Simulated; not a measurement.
# Run report: AlH₄O₂F₃, molecular dynamics

AlH₄O₂F₃, set up with UKS BHLYP-D4/6-31G.

It belongs to a series of runs on one base structure; here: dynamics from the start.

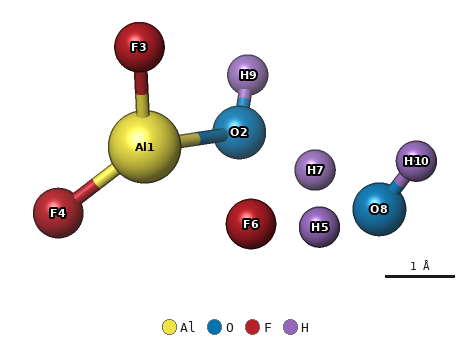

**Figure 1.** The starting structure (ball-and-stick view, seen at a tilt; atoms are numbered from 1 in the order of the input). Sticks mark near contacts.

Input file:
```yaml
crystal:
  periodic: [false, false, false]
  atoms:
    - { symbol: Al, position_ang: [-0.5532, -1.5272, 0.0707] }
    - { symbol: O, position_ang: [1.2022, -0.3129, -0.3544] }
    - { symbol: F, position_ang: [-1.3099, -1.8136, -1.3497] }
    - { symbol: F, position_ang: [-0.2421, -2.6092, 1.2472] }
    - { symbol: H, position_ang: [-0.618, 1.1875, 0.7634] }
    - { symbol: F, position_ang: [-1.3572, 0.2435, 0.8863] }
    - { symbol: H, position_ang: [0.9193, 0.8865, -0.0185] }
    - { symbol: O, position_ang: [0.3225, 1.9437, 0.367] }
    - { symbol: H, position_ang: [1.655, -0.3669, -1.1905] }
    - { symbol: H, position_ang: [-0.0185, 2.3685, -0.4216] }
magnetization:
  spin_polarized: true
basis:
  gaussian: { orbitals: "6-31G" }
hamiltonian:
  xc: bhlyp
  dispersion: d4
md:
  timestep: 0.5
  n_steps: 150
  ensemble: nve
  temperature: 300.0
  initial_velocities: maxwell_boltzmann
  seed: 551493
```

Hardware: 1 CPU thread, shared host.

Launched with:
```bash
dft run input.yaml --threads 1 --pin off --max-ram 2048MiB --backend cpu --events-out ev --progress --plain --runs-dir out
```

Log:
```
Error: YAML parse error: error: line 19 column 7: hamiltonian.xc: unknown variant `bhlyp`, expected one of `lda`, `lda-pw`, `pw92`, `pbe`, `pbesol`, `rpbe`, `revpbe`, `blyp`, `pbe0`, `revpbe0`, `b3lyp`, `b3lyp5`, `hse06`, `wpbeh`, `hiss`, `lc_wpbe`, `cam_b3lyp`, `hf`, `r2scan`, `r2scanh`, `r2scan0`, `r2scan50`
  --> <input>:19:7
   |
17 |   gaussian: { orbitals: "6-31G" }
18 | hamiltonian:
19 |   xc: bhlyp
   |       ^ hamiltonian.xc: unknown variant `bhlyp`, expected one of `lda`, `lda-pw`, `pw92`, `pbe`, `pbesol`, `rpbe`, `revpbe`, `blyp`, `pbe0`, `revpbe0`, `b3lyp`, `b3lyp5`, `hse06`, `wpbeh`, `hiss`, `lc_wpbe`, `cam_b3lyp`, `hf`, `r2scan`, `r2scanh`, `r2scan0`, `r2scan50`
20 |   dispersion: d4
21 | md:
   |
```

Outcome:

- outcome: refused by the program

The program refused the input: “YAML parse error: error: line 19 column 7: hamiltonian.xc: unknown variant `bhlyp`, expected one of `lda`, `lda-pw`, `pw92`, `pbe`, `pbesol`, `rpbe`, `revpbe`, `blyp`, `pbe0`, `revpbe0`, `b3lyp`, `b3lyp5`, `hse06`, `wpbeh`, `hiss`, `lc_wpbe`, `cam_b3lyp`, `hf`, `r2scan`, `r2scanh`, `r2scan0`, `r2scan50` --> …”

Cost: the BHLYP-D4/6-31G dynamics run behind this (10 atoms in its input) lasted 0.01 s of wall time on one thread (processor not recorded). The program was a development build.
